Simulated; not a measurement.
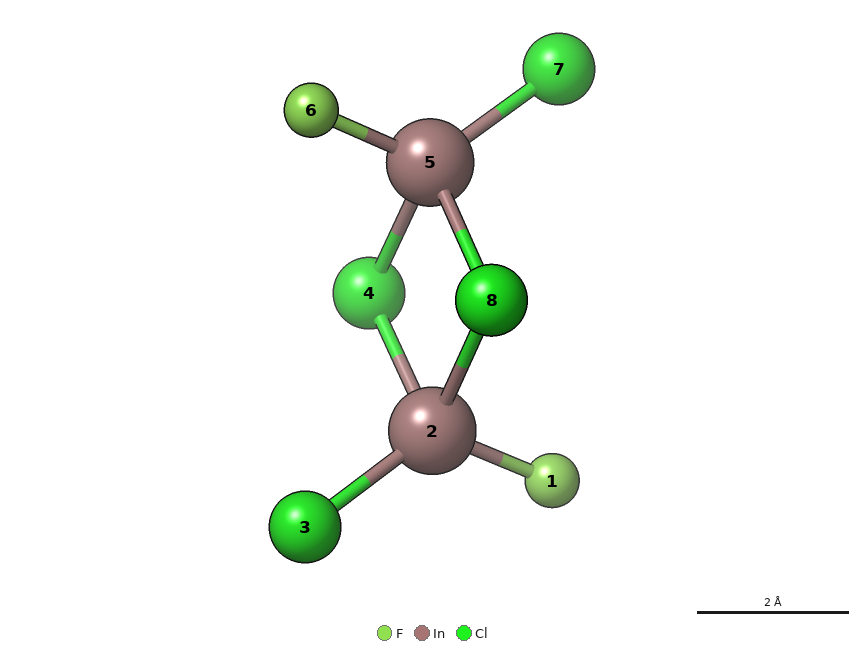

Orthographic view. Atoms fade into the background with distance from the viewer. Computed geometry: PBE0-D4/def2-TZVP optimisation.

Give the geometry as a Z-matrix, atoms in numerical order, with these reference atoms: 2 to 1; 3 to 2, 1; 4 to 2, 1, 3; 5 to 4, 2, 1; 6 to 5, 4, 2; 7 to 5, 6, 4; 8 to 2, 1, 4.

```
F  
In   1   1.924
Cl   2   2.283   1   125.9
Cl   2   2.493   1   105.5   3  -133.5
In   4   2.493   2    91.3   1  -105.0
F    5   1.924   4   105.6   2  -106.5
Cl   5   2.283   6   125.9   4   133.4
Cl   2   2.493   1   105.5   4   -93.0
```

Timing: the PBE0-D4/def2-TZVP relaxation behind this needed 15 s on one NVIDIA H100 GPU, with 2 threads of AMD EPYC 7R13. Shared host and GPU; development build.
